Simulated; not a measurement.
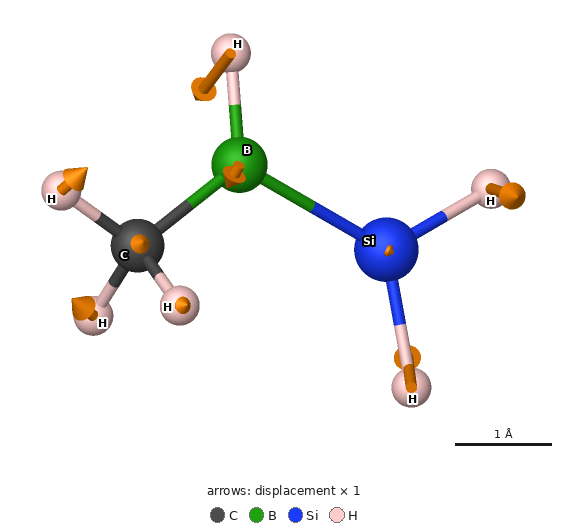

A relaxation of CH6BSi (charge +1). The starting structure is drawn; orange arrows show the displacements, at their true length. The two geometries are superimposed by the best rigid fit.

The picture is a ball-and-stick view, seen at a tilt.

Level of theory: RKS PBE0-D4/def2-TZVP.

The input:
```yaml
crystal:
  periodic: [false, false, false]
  atoms:
    - {symbol: C, position_ang: [-0.752470, 0.783780, -0.842520]}
    - {symbol: B, position_ang: [0.590100, 0.383870, -0.176730]}
    - {symbol: Si, position_ang: [0.650520, -1.124770, 1.109160]}
    - {symbol: H, position_ang: [-1.194270, -0.052070, -1.394120]}
    - {symbol: H, position_ang: [-0.687290, 1.627240, -1.524120]}
    - {symbol: H, position_ang: [-1.524310, 1.015410, -0.102350]}
    - {symbol: H, position_ang: [1.582310, 0.959370, -0.427080]}
    - {symbol: H, position_ang: [-0.486170, -1.957460, 1.526980]}
    - {symbol: H, position_ang: [1.821570, -1.635370, 1.830770]}
basis:
  gaussian: {orbitals: def2-TZVP}
total_charge: 1
hamiltonian: {xc: pbe0, dispersion: d4}
relax: {f_tol: 0.005, max_steps: 200}
```

Run as
```bash
dft run in.yaml --threads 2 --pin off --events-out ev --progress --plain --max-ram 4352MiB
```

### Describe the change and its energy.

The atom that moves furthest after the best rigid fit is H9 (1.19 Å). By element the largest moves are H 1.19 Å, B 0.34 Å, C 0.21 Å, Si 0.09 Å. Near-neighbour distances that change, for instance: B2–H7 1.174 → 1.204 Å, C1–B2 1.551 → 1.528 Å, B2–Si3 1.983 → 2.002 Å, C1–H4 1.095 → 1.109 Å. Among the angles between lasting bonds that change: Si3–B2–H7 119.0° → 107.6°, B2–C1–H4 111.6° → 102.5°, C1–B2–Si3 120.1° → 128.9°. Among other motions, groups turn about B2–Si3 by about 85°, C1–B2 by about 40°. After 18 accepted moves (19 points after the start) the energy has fallen by 0.356 eV. The largest force component goes from 1.2 to 0.0043 eV/Å. The line search rejected the trial step at point 13 of the run, counted from 0. Cost: 41 s on 2 threads of Arm Neoverse V2, on a shared host.
